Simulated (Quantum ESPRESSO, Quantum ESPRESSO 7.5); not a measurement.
**germanene, 1 layer, stepped through biaxial strain**

Wanted: a table for germanene, 1 layer against biaxial strain, and what can be fitted to it.

Program: Quantum ESPRESSO 7.5. Level of theory: plane-wave DFT, PBE, GBRV ultrasoft pseudopotentials. Results are calculated unless marked as measured.

## (1) Set-up

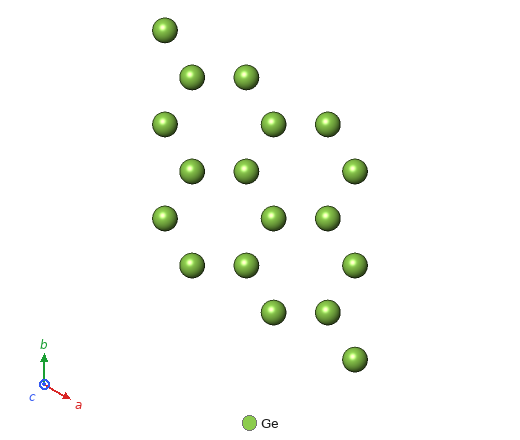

The starting structure, seen from above (germanium green). 3×3×1 cells are drawn.

The cell holds 2 atoms: 2 Ge. Cell: a = 4.060 Å, b = 4.060 Å, c = 15.690 Å, α = 90.0°, β = 90.0°, γ = 120.0°. It derives from Ge. Vacuum lies along c.

Set-up: Cell and atoms are first relaxed; each strained cell is then held and the atoms relax in it. A periodic run with 15 Å of vacuum in the starting cell gives the vacuum levels, and bands follow along a path. The bands are repeated with spin-orbit coupling and fully relativistic files.

Members -2, -1, 0, 1 and 2 took the same steps and show in the table alone.

## (2) Variable-cell relaxation of the reference

What the set-up leaves free in this member is relaxed.

File ref.relax.in:

```
&control
  prefix = 'ref.relax'
  outdir = './out'
  pseudo_dir = './pseudo'
  nstep = 80
  forc_conv_thr = 0.0004
  calculation = 'vc-relax'
  etot_conv_thr = 1e-06
/
&system
  ibrav = 0
  nat = 2
  ntyp = 1
  ecutwfc = 50
  ecutrho = 250
  occupations = 'smearing'
  smearing = 'fd'
  degauss = 0.004
/
&electrons
  conv_thr = 1e-09
  mixing_beta = 0.4
  electron_maxstep = 120
  mixing_mode = 'plain'
/
&ions
/
&cell
  cell_dofree = '2Dxy'
  press_conv_thr = 0.3
/
ATOMIC_SPECIES
  Ge  72.6300  ge_pbe_v1.4.uspp.F.UPF
CELL_PARAMETERS angstrom
  4.06000000000000 0.00000000000000 0.00000000000000
  -2.03000000000000 3.51606313936482 0.00000000000000
  0.00000000000000 0.00000000000000 15.69000000000000
ATOMIC_POSITIONS crystal
  Ge  0.666666666700 0.333333333300 0.478011472275
  Ge  0.333333333300 0.666666666700 0.521988527725
K_POINTS automatic
  12 12 1 0 0 0
```

On the command line:

```bash
$ OMP_NUM_THREADS=1 mpirun -n 4 pw.x -nk 4 -in ref.relax.in > ref.relax.out
```

The log of the run:

```text
Program PWSCF v.7.5 starts
[citation notice left out]

     Parallel version (MPI & OpenMP), running on       4 processor cores
     Number of MPI processes:                 4
     Threads/MPI process:                     1

     MPI processes distributed on     1 nodes
[...]
Current dimensions of program PWSCF are:
     Max number of different atomic species (ntypx) = 10
     Max number of k-points (npk) =  40000
     Max angular momentum in pseudopotentials (lmaxx) =  4
     Message from routine setup:
     using ibrav=0 with symmetry is DISCOURAGED, use correct ibrav instead

     K-points division:     npool     =       4
     Subspace diagonalization in iterative solution of the eigenvalue problem:
     a serial algorithm will be used

     G-vector sticks info
     --------------------
     sticks:   dense  smooth     PW     G-vecs:    dense   smooth      PW
     Sum        1027     817    241               100991    72193   11315

     Using Slab Decomposition

     bravais-lattice index     =            0
     lattice parameter (alat)  =       7.6723  a.u.
     unit-cell volume          =    1511.4794 (a.u.)^3
     number of atoms/cell      =            2
     number of atomic types    =            1
     number of electrons       =        28.00
     number of Kohn-Sham states=           18
     kinetic-energy cutoff     =      50.0000  Ry
     charge density cutoff     =     250.0000  Ry
     scf convergence threshold =      1.0E-09
     mixing beta               =       0.4000
     number of iterations used =            8  plain     mixing
     energy convergence thresh.=      1.0E-06
     force convergence thresh. =      4.0E-04
     press convergence thresh. =      3.0E-01
     Exchange-correlation=  SLA  PW   PBX  PBC
                           (   1   4   3   4   0   0   0)
     nstep                     =           80

     celldm(1)=   7.672288  celldm(2)=   0.000000  celldm(3)=   0.000000
     celldm(4)=   0.000000  celldm(5)=   0.000000  celldm(6)=   0.000000

     crystal axes: (cart. coord. in units of alat)
               a(1) = (   1.000000   0.000000   0.000000 )
               a(2) = (  -0.500000   0.866025   0.000000 )
               a(3) = (   0.000000   0.000000   3.864532 )

     reciprocal axes: (cart. coord. in units 2 pi/alat)
               b(1) = (  1.000000  0.577350 -0.000000 )
               b(2) = (  0.000000  1.154701  0.000000 )
               b(3) = (  0.000000 -0.000000  0.258764 )

     PseudoPot. # 1 for Ge read from file:
     ./pseudo/ge_pbe_v1.4.uspp.F.UPF
     Pseudo is Ultrasoft + core correction, Zval = 14.0
     Generated by new atomic code, or converted to UPF format
     Using radial grid of  873 points,  6 beta functions with:
                l(1) =   0
                l(2) =   0
                l(3) =   1
                l(4) =   1
                l(5) =   2
                l(6) =   2
     Q(r) pseudized with  8 coefficients,  rinner =    1.400   1.400   1.400
                                                       1.400   1.400

     atomic species   valence    mass     pseudopotential
     Ge               14.00    72.63000     Ge( 1.00)

     12 Sym. Ops., with inversion, found

   Cartesian axes

     site n.     atom                  positions (alat units)
         1        Ge     tau(   1) = (   0.5000000   0.2886751   1.8472906  )
         2        Ge     tau(   2) = (  -0.0000000   0.5773503   2.0172414  )

     number of k points=    19  Fermi-Dirac smearing, width (Ry)=  0.0040
                       cart. coord. in units 2pi/alat
        k(    1) = (   0.0000000   0.0000000   0.0000000), wk =   0.0138889
        k(    2) = (   0.0000000   0.0962250   0.0000000), wk =   0.0833333
        k(    3) = (   0.0000000   0.1924501   0.0000000), wk =   0.0833333
        k(    4) = (   0.0000000   0.2886751   0.0000000), wk =   0.0833333
        k(    5) = (   0.0000000   0.3849002   0.0000000), wk =   0.0833333
        k(    6) = (   0.0000000   0.4811252   0.0000000), wk =   0.0833333
        k(    7) = (   0.0000000  -0.5773503   0.0000000), wk =   0.0416667
        k(    8) = (   0.0833333   0.1443376   0.0000000), wk =   0.0833333
        k(    9) = (   0.0833333   0.2405626   0.0000000), wk =   0.1666667
        k(   10) = (   0.0833333   0.3367877   0.0000000), wk =   0.1666667
[...]
k(   19) = (   0.3333333   0.5773503   0.0000000), wk =   0.0277778

     Dense  grid:   100991 G-vectors     FFT dimensions: (  40,  40, 150)

     Smooth grid:    72193 G-vectors     FFT dimensions: (  36,  36, 135)

     Estimated max dynamical RAM per process >     158.63 MB

     Estimated total dynamical RAM >     560.55 MB

     Initial potential from superposition of free atoms

     starting charge      27.9983, renormalised to      28.0000

     negative rho (up, down):  1.746E-04 0.000E+00
     Starting wfcs are   18 randomized atomic wfcs

     total cpu time spent up to now is        1.1 secs

     per-process dynamical memory:    70.3 Mb

     Self-consistent Calculation

     iteration #  1     ecut=    50.00 Ry     beta= 0.40
     Davidson diagonalization with overlap
     ethr =  1.00E-02,  avg # of iterations =  3.9

     Threshold (ethr) on eigenvalues was too large:
     Diagonalizing with lowered threshold

     Davidson diagonalization with overlap
     ethr =  1.22E-04,  avg # of iterations =  3.5

     negative rho (up, down):  2.321E-04 0.000E+00

     total cpu time spent up to now is        4.1 secs

     total energy              =    -427.23212907 Ry
     estimated scf accuracy    <       0.03747312 Ry

     iteration #  2     ecut=    50.00 Ry     beta= 0.40
[...]
negative rho (up, down):  2.947E-04 0.000E+00

[...]
total energy              =    -427.23044166 Ry
     estimated scf accuracy    <       0.00917004 Ry

     iteration #  3     ecut=    50.00 Ry     beta= 0.40
[...]
c_bands:  1 eigenvalues not converged
[...]
negative rho (up, down):  3.143E-04 0.000E+00

[...]
total energy              =    -427.23129767 Ry
     estimated scf accuracy    <       0.00032680 Ry

     iteration #  4     ecut=    50.00 Ry     beta= 0.40
[...]
negative rho (up, down):  3.251E-04 0.000E+00

[...]
total energy              =    -427.23133502 Ry
     estimated scf accuracy    <       0.00003496 Ry

     iteration #  5     ecut=    50.00 Ry     beta= 0.40
[...]
atom    1 type  1   force =     0.00000000    0.00000000    0.00158305
     atom    2 type  1   force =     0.00000000    0.00000000   -0.00158305

     Total force =     0.002239     Total SCF correction =     0.000014

     Computing stress (Cartesian axis) and pressure

     negative rho (up, down):  3.418E-04 0.000E+00
          total   stress  (Ry/bohr**3)                   (kbar)     P=       -1.36
  -0.00001248   0.00000000   0.00000000           -1.84        0.00        0.00
   0.00000000  -0.00001248   0.00000000            0.00       -1.84        0.00
   0.00000000   0.00000000  -0.00000281            0.00        0.00       -0.41

     Energy error            =      2.6E-05 Ry
     Gradient error          =      1.6E-03 Ry/Bohr
     Cell gradient error     =      1.8E+00 kbar

     number of scf cycles    =   3
     number of bfgs steps    =   2

     enthalpy           old  =    -427.2313699798 Ry
     enthalpy           new  =    -427.2313957463 Ry

     CASE: enthalpy          _new < enthalpy          _old

     new trust radius        =       0.0049306048 bohr
     new conv_thr            =            4.0E-11 Ry

     new unit-cell volume =   1507.12597 a.u.^3 (   223.33303 Ang^3 )
     density =      1.08005 g/cm^3

CELL_PARAMETERS (angstrom)
   4.054148834   0.000000000   0.000000000
  -2.027074417   3.510995881   0.000000000
   0.000000000   0.000000000  15.690000000

ATOMIC_POSITIONS (crystal)
Ge               0.6666666667        0.3333333333        0.4782943636
Ge               0.3333333333        0.6666666667        0.5217056364

[...]
NEW-OLD atomic charge density approx. for the potential
     New effective cutoffs (rho, wfc):  250.63   50.14

     negative rho (up, down):  3.411E-04 0.000E+00

     total cpu time spent up to now is       38.1 secs

     per-process dynamical memory:    76.0 Mb

[...]
!    total energy              =    -427.23142574 Ry
[...]
Total force =     0.001329     Total SCF correction =     0.000012
[...]
number of bfgs steps    =   3
[...]
new trust radius        =       0.0073959072 bohr
[...]
!    total energy              =    -427.23145472 Ry
[...]
Total force =     0.000115     Total SCF correction =     0.000004
[...]
number of bfgs steps    =   4
[...]
new trust radius        =       0.0097307605 bohr
[...]
!    total energy              =    -427.23146942 Ry
[...]
Total force =     0.001202     Total SCF correction =     0.000008
[...]
number of bfgs steps    =   5
[...]
new trust radius        =       0.0018832736 bohr
[...]
!    total energy              =    -427.23147152 Ry
[...]
Total force =     0.001229     Total SCF correction =     0.000002
[...]
number of bfgs steps    =   6
[...]
new trust radius        =       0.0020716009 bohr
[...]
!    total energy              =    -427.23147467 Ry
[...]
Total force =     0.001053     Total SCF correction =     0.000011
[...]
number of bfgs steps    =   7
[...]
new trust radius        =       0.0031074014 bohr
[...]
!    total energy              =    -427.23147872 Ry
[...]
Total force =     0.000644     Total SCF correction =     0.000015
[...]
number of bfgs steps    =   8
[...]
new trust radius        =       0.0031196215 bohr
[...]
!    total energy              =    -427.23148040 Ry
[...]
Total force =     0.000034     Total SCF correction =     0.000009
[...]
number of bfgs steps    =   9
[...]
new trust radius        =       0.0001132953 bohr
[...]
!    total energy              =    -427.23148041 Ry
[...]
Total force =     0.000012     Total SCF correction =     0.000005
[...]
Self-consistent Calculation

     iteration #  1     ecut=    50.00 Ry     beta= 0.40
     Davidson diagonalization with overlap
     ethr =  1.00E-06,  avg # of iterations = 13.8

     negative rho (up, down):  2.306E-04 0.000E+00

     total cpu time spent up to now is      128.0 secs

     total energy              =    -427.23209147 Ry
     estimated scf accuracy    <       0.03889772 Ry

[...]
iteration # 10     ecut=    50.00 Ry     beta= 0.40
[...]
negative rho (up, down):  3.406E-04 0.000E+00

[...]
End of self-consistent calculation

          k = 0.0000 0.0000 0.0000 (  9037 PWs)   bands (ev):

   -26.4030 -26.4030 -26.3496 -26.3496 -26.3353 -26.2657 -26.1710 -26.1710
   -26.1421 -26.1421 -13.1569  -5.4032  -2.3668  -2.3668  -1.4059   0.4287
     1.9739   1.9739

          k = 0.0000 0.0967 0.0000 (  8991 PWs)   bands (ev):

   -26.4064 -26.4063 -26.3515 -26.3452 -26.3308 -26.2625 -26.1792 -26.1791
   -26.1362 -26.1341 -13.0812  -5.4630  -3.2288  -2.5242  -0.5363   0.4646
     1.8749   2.2624

          k = 0.0000 0.1934 0.0000 (  8977 PWs)   bands (ev):

   -26.4132 -26.4130 -26.3576 -26.3354 -26.3214 -26.2534 -26.1933 -26.1930
   -26.1279 -26.1205 -12.8556  -5.8747  -3.9675  -2.8867   0.0734   0.5272
     2.1173   2.6510

          k = 0.0000 0.2901 0.0000 (  8935 PWs)   bands (ev):

   -26.4198 -26.4178 -26.3665 -26.3252 -26.3142 -26.2406 -26.2062 -26.2038
   -26.1233 -26.1077 -12.4868  -6.8227  -3.9968  -3.2828  -0.1327   0.4985
     2.4767   3.2991

          k = 0.0000 0.3868 0.0000 (  8937 PWs)   bands (ev):

   -26.4246 -26.4186 -26.3767 -26.3177 -26.3121 -26.2305 -26.2157 -26.2049
   -26.1231 -26.0977 -11.9940  -7.9023  -3.6743  -3.6101  -0.5410   0.2144
     2.7029   3.6869

          k = 0.0000 0.4835 0.0000 (  8921 PWs)   bands (ev):

   -26.4274 -26.4158 -26.3867 -26.3135 -26.3130 -26.2279 -26.2211 -26.1965
   -26.1259 -26.0913 -11.4444  -8.8401  -3.8204  -3.2630  -0.9631  -0.1293
     3.1677   4.2970

[...]
the Fermi energy is    -1.8842 ev

!    total energy              =    -427.23146307 Ry
     estimated scf accuracy    <          1.6E-12 Ry
     smearing contrib. (-TS)   =      -0.00015568 Ry
     internal energy E=F+TS    =    -427.23130740 Ry

     The total energy is F=E-TS. E is the sum of the following terms:
     one-electron contribution =    -999.51463749 Ry
     hartree contribution      =     515.40724074 Ry
     xc contribution           =    -116.45382131 Ry
     ewald contribution        =     173.32991066 Ry

     convergence has been achieved in  10 iterations

     negative rho (up, down):  3.406E-04 0.000E+00

     Forces acting on atoms (cartesian axes, Ry/au):

     atom    1 type  1   force =    -0.00000000   -0.00000000   -0.00000740
     atom    2 type  1   force =     0.00000000    0.00000000    0.00000740

     Total force =     0.000010     Total SCF correction =     0.000001

     Computing stress (Cartesian axis) and pressure

     negative rho (up, down):  3.406E-04 0.000E+00
          total   stress  (Ry/bohr**3)                   (kbar)     P=       -0.07
  -0.00000006  -0.00000000  -0.00000000           -0.01       -0.00       -0.00
  -0.00000000  -0.00000006  -0.00000000           -0.00       -0.01       -0.00
  -0.00000000  -0.00000000  -0.00000133           -0.00       -0.00       -0.20

[...]
=--------------------------------------------------------------
```

It took 2.4 min on 4 MPI ranks of Arm Neoverse V1, shared host; peak memory 0.69 GiB.

Step by step:

```tsv
step	energy less that of the first step (eV)	largest force (eV/Å)	volume (Å³)
1	0.0000	0.0652	223.98
2	-0.0004	0.0499	223.81
3	-0.0007	0.0407	223.62
4	-0.0011	0.0242	223.33
5	-0.0015	0.0021	222.91
6	-0.0017	0.0219	222.35
7	-0.0018	0.0223	222.24
8	-0.0018	0.0191	222.12
9	-0.0019	0.0117	221.94
10	-0.0019	0.0006	221.79
11	-0.0019	0.0002	221.80
12	-0.0017	0.0002	221.80
```

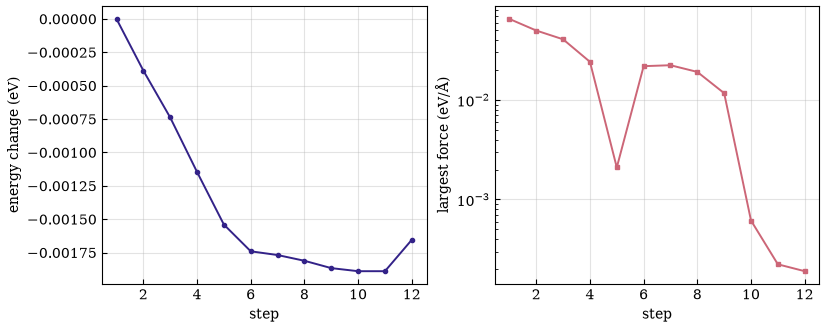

Energy and largest force along the relaxation.

```tsv
cell as run	before	after	change
a (Å)	4.060	4.040	-0.5 %
b (Å)	4.060	4.040	-0.5 %
```

The relaxed structure:

```xyz
2
Lattice="4.0402 0.0000 0.0000 -2.0201 3.4989 0.0000 0.0000 0.0000 15.6900" Properties=species:S:1:pos:R:3
Ge    2.0201    1.1663    7.5055
Ge    0.0000    2.3326    8.1845
```

 The last row is no step: it is a fresh SCF in the final cell with a new plane-wave basis, +0 meV from the row before.

This step gave:

- free energy: -5812.7802 eV
- energy at zero smearing: -5812.7791 eV
- Fermi energy: -1.884 eV

(Part 1 of 6 ends here.)

[Logs are printed without paths, hosts, clocks, repeated set-up lines and the standing remarks that a program may print on its own settings, such as how far it seeks lower states.]

[Hosts, paths, dates, database ids (printed as entryN), source tags and the programs' standing remarks are cut or masked in the printed files.]

[Maps of the electrostatic potential energy from the unnamed code leave out the sawtooth potential of an applied field or a dipole correction, so their vacuum need not be flat; planar profiles and work functions include it.]
